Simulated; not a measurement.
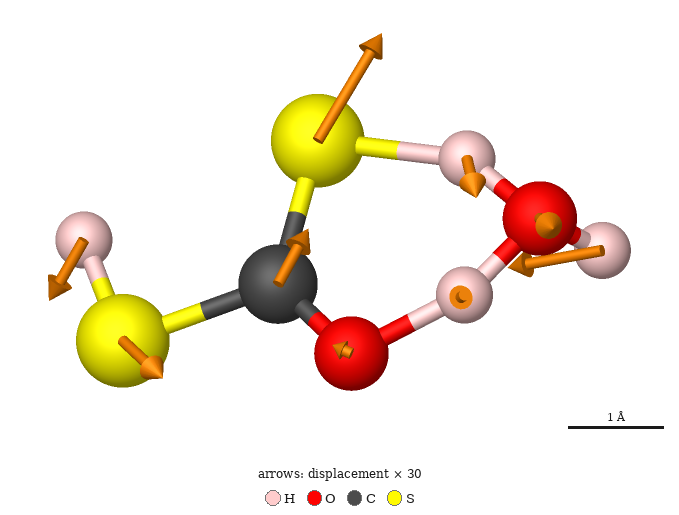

A constrained relaxation of CH4O2S2. The starting structure is drawn; orange arrows show the displacements, magnified 30 times. The two geometries are superimposed by the best rigid fit.

Style: ball-and-stick. Shown at a tilt.

The reaction that was planned forms S5–H6, H1–O7 and breaks H1–O2, H6–O7 (atoms numbered from 1 in input order).

Method: RKS PBE0-D4/def2-SVP.

Input
```yaml
crystal:
  periodic: [false, false, false]
  atoms:
    - {symbol: H, position_ang: [-0.147300, -1.311200, -0.532900]}
    - {symbol: O, position_ang: [-0.537900, -0.868100, 0.678800]}
    - {symbol: C, position_ang: [-0.140300, 0.303500, 0.843700]}
    - {symbol: S, position_ang: [-0.507200, 1.070300, 2.386300]}
    - {symbol: S, position_ang: [0.708600, 1.206200, -0.313400]}
    - {symbol: H, position_ang: [0.652700, -0.177000, -1.354600]}
    - {symbol: O, position_ang: [0.304000, -1.245800, -1.580700]}
    - {symbol: H, position_ang: [0.081000, 2.231400, 2.097800]}
    - {symbol: H, position_ang: [-0.413600, -1.209200, -2.224900]}
basis:
  gaussian: {orbitals: def2-SVP}
hamiltonian: {xc: pbe0, dispersion: d4}
relax: {f_tol: 0.04, max_steps: 150, escape_saddle: false, constraints: [{distance: [4, 5]}, {distance: [0, 6]}, {distance: [0, 1]}, {distance: [5, 6]}]}
```

Launched with:
```bash
dft run in.yaml --threads 4 --pin off --events-out ev --progress --plain --max-ram 9574MiB
```

Describe the change and its energy.

The energy falls by 0.72 kcal/mol in 4 geometry steps. The largest force component left free by the constraints goes from 0.56 to 0.022 eV/Å. The largest move after the best rigid fit is that of S5, 0.046 Å. By element the largest moves are S 0.046 Å, H 0.038 Å, C 0.024 Å, O 0.024 Å. Among the contacts that change: C3–S5 1.695 → 1.715 Å, S4–H8 1.333 → 1.350 Å. Among the angles between lasting bonds that change: O2–C3–S4 117.3° → 114.7°, S5–H6–O7 150.8° → 153.1°, H1–O7–H9 108.7° → 106.4°. Cost: 9 s on 4 threads of Arm Neoverse V1, with other jobs on the host.
